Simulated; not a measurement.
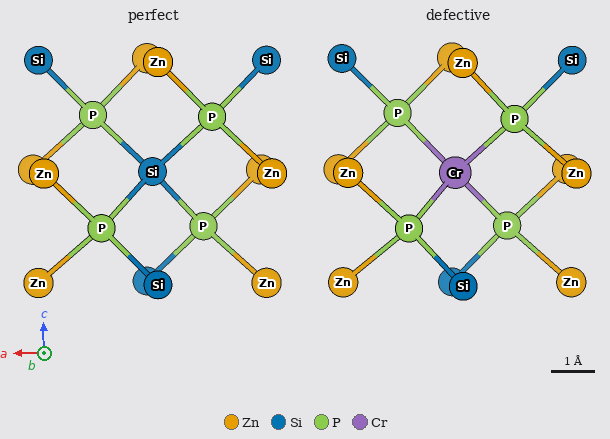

Left: perfect ZnSiP2. Right: the same region with one point defect, after relaxing the atoms in a supercell of 64 sites. A ball-and-stick model of the atoms within 3.8 Å of one point, seen from a free direction.

Theory: DFT, PBEsol, PAW, plane waves. (plane-wave cutoff 420 eV; k-point mesh 1 × 1 × 1; mesh shifted by (0.25, 0.25, 0.25); collinear spin) Fermi-Dirac smearing of 0.01 eV. A uniform background neutralises the charged cell. The axes drawn are those of the host's conventional cell.

Q: Which defect is it?

A: A silicon atom is replaced by chromium.

The charge state of the cell is +1.

Q: What does the relaxation do around it?

A: In the host the Si atom has 4 P at 2.25 Å; the Cr atom ends with 4 P at 2.21 to 2.23 Å. Of the host's atoms, a phosphorus atom moves furthest from its site, by 0.12 Å. The Cr atom itself moves 0.07 Å from where it was put. The cell's net moment is 1.00 μB.

Limits of the set-up: the cell is charged, on a uniform background, and energies carry no finite-size correction.

Timing: the PBEsol relaxation behind this (64 atoms in its input) took 9.4 s on one NVIDIA GB200 GPU, with 8 threads of Arm Neoverse V2. The machine was shared, so the time is rough. The program was a development build.
